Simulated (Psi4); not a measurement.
**SiHCl2O (SMILES [O][SiH](Cl)Cl): UHF/6-311+G(d,p) (ints tolerance 1e-08, sweep point 4)**

Aim: the vertical doublet–quartet gap of SiHCl2O at UHF/6-311+G** (ints tolerance 1e-08, sweep point 4), from 2 runs. 

The calculation is run with Psi4 1.11.

4 further runs of the same task are left out: 4 set aside as unsound or not needed.

## 1. The structure to begin with

The species is SiHCl2O (5 atoms), meant as a doublet with charge 0. SMILES: `[O][SiH](Cl)Cl`. The coordinates come from a PBE0-D4/def2-TZVP relaxation.

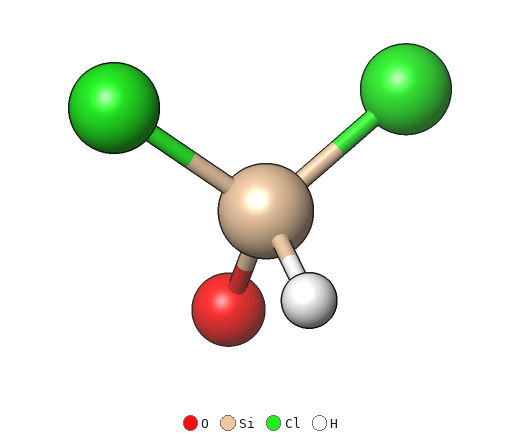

The structure, seen from a chosen angle (oxygen red, silicon light orange, chlorine green, hydrogen white).

## 2. The energy at UHF/6-311+G(d,p) (ints tolerance 1e-08, sweep point 4)

Contents of cl2hosi.in:

```
memory 1600 MB

molecule {
  0 2
  O      0.17404378    -1.35871308     2.86690350
  Si     0.15930391    -0.07558904     0.02815692
  Cl    -0.98964957     3.58027512     0.11489535
  Cl    -2.10156442    -1.99573976    -2.39957423
  H      2.85197467    -0.28931707    -0.68842723
  units au
  symmetry c1
}

set {
  reference uhf
  puream true
  scf_type direct
  ints_tolerance 1e-08
  maxiter 100
}

result, w = energy("hf/6-311+G**", return_wfn=True)
```

Command:

```bash
$ psi4 -i cl2hosi.in -o cl2hosi.out -n 1
```

cl2hosi.out (excerpt; [...] marks lines left out):

```text
[...]
  Running in c1 symmetry.
[...]
  Nuclear repulsion =  266.665462402064918
[...]
  Multiplicity = 2
[...]
  Nalpha       = 29
  Nbeta        = 28
[...]
    Number of basis functions: 118
[...]
   @DF-UHF iter   1: -1283.13828517191519   -3.21095e-01   5.68274e-03 ADIIS/DIIS
[...]
   @UHF iter  16: -1283.50860861828778   -7.64549e-08   6.62628e-07 DIIS
[...]
   @S^2 Observed:                7.562911998E-01
[...]
    Orbital Energies [Eh]
    ---------------------
    Alpha Occupied:
       1A   -104.859043     2A   -104.859038     3A    -68.907215
       4A    -20.658236     5A    -10.587010     6A    -10.587003
       7A     -8.055157     8A     -8.055150     9A     -8.052503
      10A     -8.052497    11A     -8.052419    12A     -8.052413
      13A     -6.246003    14A     -4.353918    15A     -4.353844
      16A     -4.352614    17A     -1.412521    18A     -1.148014
      19A     -1.118743    20A     -0.751965    21A     -0.703000
      22A     -0.630857    23A     -0.626312    24A     -0.570711
      25A     -0.554162    26A     -0.514748    27A     -0.493745
      28A     -0.489267    29A     -0.479237
    Alpha Virtual:
[...]
  @UHF Final Energy: -1283.50860861828778
   => Energetics <=
    Nuclear Repulsion Energy =            266.6654624020649180
    One-Electron Energy =               -2306.1809534529743360
    Two-Electron Energy =                 756.0068824326217509
    Total Energy =                      -1283.5086086182877807
  UHF NO Occupations:
  HONO-2 :   27  A 1.9992592
  HONO-1 :   28  A 1.9986135
[...]
 Multipole Moments:
 ------------------------------------------------------------------------------------
     Multipole            Electronic (a.u.)      Nuclear  (a.u.)        Total (a.u.)
 ------------------------------------------------------------------------------------
 L = 1.  Multiply by 2.5417464519 to convert [e a0] to [Debye]
 Dipole X            :         -2.1519979            2.5234885            0.3714905
 Dipole Y            :          0.8477707           -0.7906295            0.0571412
 Dipole Z            :         -0.9285475            0.6373724           -0.2911752
 Magnitude           :                                                    0.4754506
[...]
```

Run time: 7.2 s. Hardware: 1 thread of Intel Xeon Platinum 8375C at 2.90GHz (Ice Lake), shared host; peak memory 0.25 GiB.

## 3. The quartet at the same level

Contents of job.inp:

```
memory 1600 MB

molecule system {
  0 4
  O      0.17404378    -1.35871308     2.86690350
  Si     0.15930391    -0.07558904     0.02815692
  Cl    -0.98964957     3.58027512     0.11489535
  Cl    -2.10156442    -1.99573976    -2.39957423
  H      2.85197467    -0.28931707    -0.68842723
  units bohr
  symmetry c1
}

set basis 6-311+G**
set reference uhf
set puream true
set scf_type direct
set ints_tolerance 1e-08
set maxiter 100

energy('scf')
print_variables()
```

Command:

```bash
$ psi4 -i job.inp -o job.out -n 1
```

job.out (excerpt; [...] marks lines left out):

```text
[...]
  Running in c1 symmetry.
[...]
  Nuclear repulsion =  266.665462402064918
[...]
  Multiplicity = 4
[...]
  Nalpha       = 30
  Nbeta        = 27
[...]
    Number of basis functions: 118
[...]
   @DF-UHF iter   1: -1282.81307129875472    4.11913e-03   5.66542e-03 ADIIS/DIIS
[...]
   @UHF iter  29: -1283.18826625582801   -6.76314e-08   7.39004e-07 DIIS
[...]
   @S^2 Observed:                3.780757460E+00
[...]
    Orbital Energies [Eh]
    ---------------------
    Alpha Occupied:
       1A   -104.914905     2A   -104.914772     3A    -68.837942
       4A    -20.644630     5A    -10.643244     6A    -10.643112
       7A     -8.121003     8A     -8.120862     9A     -8.107411
      10A     -8.107281    11A     -8.104002    12A     -8.103874
      13A     -6.190309    14A     -4.295659    15A     -4.293389
      16A     -4.289419    17A     -1.400096    18A     -1.214360
      19A     -1.191487    20A     -0.769653    21A     -0.700156
      22A     -0.651081    23A     -0.639245    24A     -0.602995
      25A     -0.589977    26A     -0.565522    27A     -0.564302
      28A     -0.536588    29A     -0.509696    30A     -0.147656
    Alpha Virtual:
[...]
  @UHF Final Energy: -1283.18826625582801
   => Energetics <=
    Nuclear Repulsion Energy =            266.6654624020649180
    One-Electron Energy =               -2305.3029420460106849
    Two-Electron Energy =                 755.4492133881179825
    Total Energy =                      -1283.1882662558277843
  UHF NO Occupations:
  HONO-2 :   28  A 1.0000000
  HONO-1 :   29  A 1.0000000
[...]
 Multipole Moments:
 ------------------------------------------------------------------------------------
     Multipole            Electronic (a.u.)      Nuclear  (a.u.)        Total (a.u.)
 ------------------------------------------------------------------------------------
 L = 1.  Multiply by 2.5417464519 to convert [e a0] to [Debye]
 Dipole X            :         -2.6006328            2.5234885           -0.0771443
 Dipole Y            :          0.9616114           -0.7906295            0.1709818
 Dipole Z            :         -0.9858019            0.6373724           -0.3484296
 Magnitude           :                                                    0.3957135
[...]
```

Run time: 11 s. Hardware: 1 thread of Intel Xeon Platinum 8375C at 2.90GHz (Ice Lake), shared host; peak memory 0.25 GiB.

## 4. Results

Level: UHF/6-311+G** (ints tolerance 1e-08, sweep point 4).

```
                                        quantity           value
                           doublet: total energy  -1283.50861 Eh
                          doublet: dipole moment          1.21 D
     doublet: HOMO energy (highest over α and β)       -12.99 eV
      doublet: LUMO energy (lowest over α and β)         0.25 eV
                                   doublet: ⟨S²⟩           0.756
                           quartet: total energy  -1283.18827 Eh
                          quartet: dipole moment          1.01 D
     quartet: HOMO energy (highest over α and β)        -4.02 eV
                                   quartet: ⟨S²⟩           3.781
vertical energy of the quartet above the doublet        8.717 eV
```

In words: At this shape the quartet lies 8.72 eV (201 kcal/mol) above the doublet.
